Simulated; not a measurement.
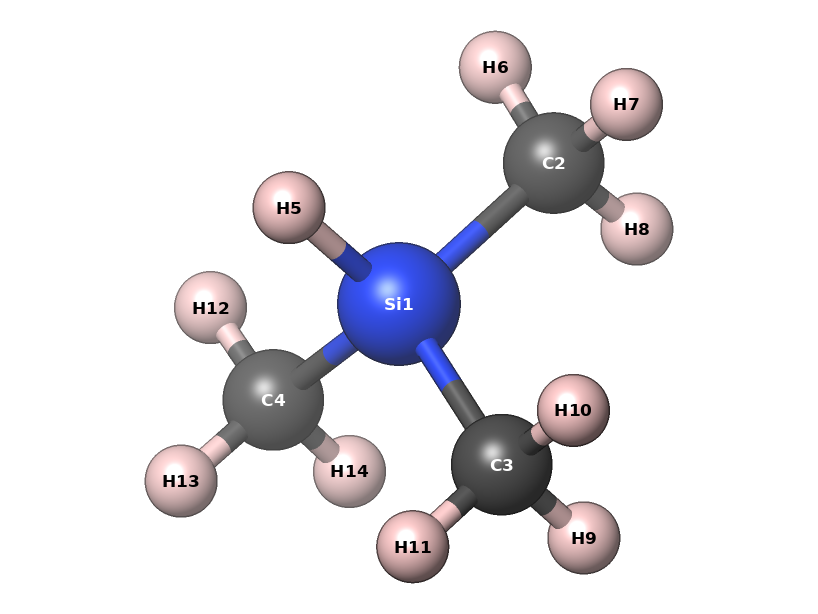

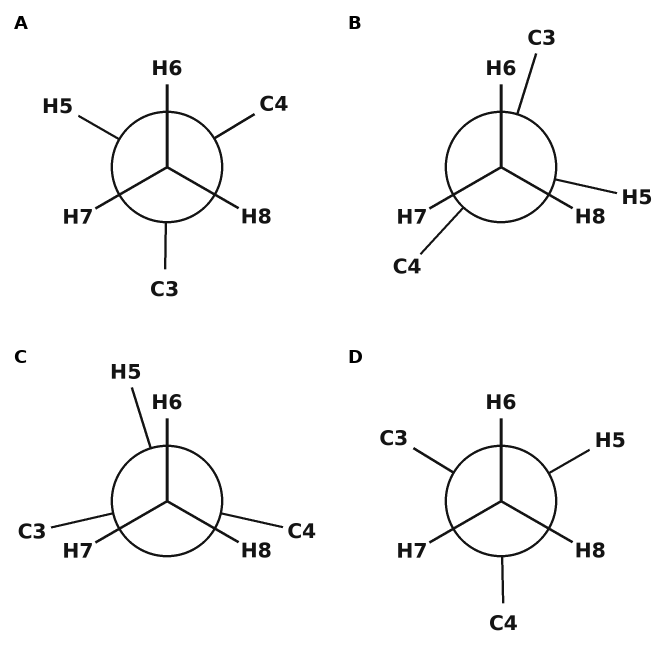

Depth is shown by fading: the farther an atom, the more it takes the colour of the background. Bonds that would overlap in a projection are set slightly apart. The computed structure is the end point of a PBE0-D4/def2-TZVP optimisation.

Which Newman projection shows the view along C2–Si1, with C2 in front?

Answer. A. The torsion angle H6–C2–Si1–C3 is −179°, antiperiplanar (anti).

Cost: the PBE0-D4/def2-TZVP relaxation behind this (14 atoms in its input) took 6 s (wall time) on 8 threads of Arm Neoverse V1. The host was shared, so the time is rough. The program was a development build.
